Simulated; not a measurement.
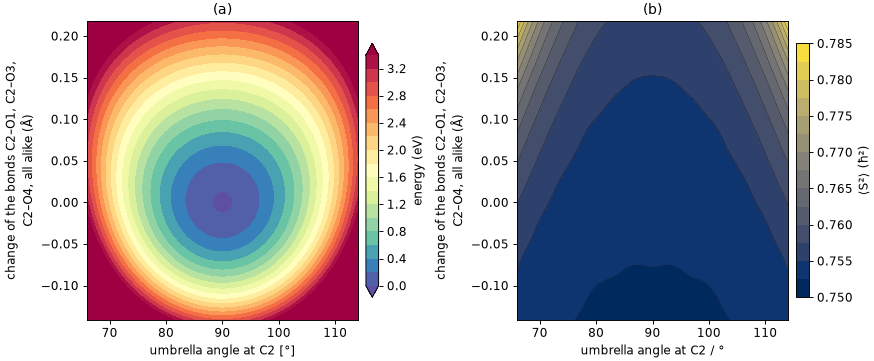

CHO3, SMILES [O]C(=O)O, spin multiplicity 2. The first coordinate is: umbrella angle at C2 (between each of its bonds and their common axis; 90 is planar); the second: change of the bonds C2–O1, C2–O3, C2–O4, all alike. Nothing is relaxed (all other coordinates rigid). The scan uses a 15 × 15 grid; 120 points were computed and 105 follow by symmetry. Points are written as (first, second). Energies are in eV, from the lowest grid point. Method: UKS PBE-D4/def2-SVP.

Panel (a) is the energy and panel (b) the computed ⟨S²⟩ on the same grid.

Drawn: filled contours, one colour for all values above the top of the scale. Between grid points the surface is interpolated.

Question: How does the ⟨S²⟩ vary over the map, and what is it at the lowest grid point?

Answer: Leaving out the highest fifth of the energies, it runs from 0.75 ħ² at (86.6°, −0.141 Å) to 0.77 ħ² at (66.0°, 0.116 Å). At the lowest grid point, (90.0°, 0.013 Å), it is 0.75 ħ².

```tsv
second ↓, first →	66.0	69.4	72.9	76.3	79.7	83.1	86.6	90.0	93.4	96.9	100.3	103.7	107.1	110.6	114.0
0.218	0.78	0.77	0.76	0.76	0.76	0.76	0.76	0.76	0.76	0.76	0.76	0.76	0.76	0.77	0.78
0.193	0.78	0.77	0.76	0.76	0.76	0.76	0.76	0.76	0.76	0.76	0.76	0.76	0.76	0.77	0.78
0.167	0.77	0.76	0.76	0.76	0.76	0.76	0.76	0.76	0.76	0.76	0.76	0.76	0.76	0.76	0.77
0.141	0.77	0.76	0.76	0.76	0.76	0.76	0.75	0.75	0.75	0.76	0.76	0.76	0.76	0.76	0.77
0.116	0.77	0.76	0.76	0.76	0.76	0.75	0.75	0.75	0.75	0.75	0.76	0.76	0.76	0.76	0.77
0.090	0.76	0.76	0.76	0.76	0.75	0.75	0.75	0.75	0.75	0.75	0.75	0.76	0.76	0.76	0.76
0.064	0.76	0.76	0.76	0.76	0.75	0.75	0.75	0.75	0.75	0.75	0.75	0.76	0.76	0.76	0.76
0.039	0.76	0.76	0.76	0.75	0.75	0.75	0.75	0.75	0.75	0.75	0.75	0.75	0.76	0.76	0.76
0.013	0.76	0.76	0.75	0.75	0.75	0.75	0.75	0.75	0.75	0.75	0.75	0.75	0.75	0.76	0.76
−0.013	0.76	0.76	0.75	0.75	0.75	0.75	0.75	0.75	0.75	0.75	0.75	0.75	0.75	0.76	0.76
−0.039	0.76	0.75	0.75	0.75	0.75	0.75	0.75	0.75	0.75	0.75	0.75	0.75	0.75	0.75	0.76
−0.064	0.76	0.75	0.75	0.75	0.75	0.75	0.75	0.75	0.75	0.75	0.75	0.75	0.75	0.75	0.76
−0.090	0.75	0.75	0.75	0.75	0.75	0.75	0.75	0.75	0.75	0.75	0.75	0.75	0.75	0.75	0.75
−0.116	0.75	0.75	0.75	0.75	0.75	0.75	0.75	0.75	0.75	0.75	0.75	0.75	0.75	0.75	0.75
−0.141	0.75	0.75	0.75	0.75	0.75	0.75	0.75	0.75	0.75	0.75	0.75	0.75	0.75	0.75	0.75
```

The run behind this (5 atoms in its input) took 6.2 min of wall time on one thread of Arm Neoverse V2. The command was `dft run input.yaml --threads 1 --pin off --max-ram 2560MiB --backend cpu --events-out ev --progress --plain --runs-dir out`. The host was shared, so the time is rough. The program was a development build.
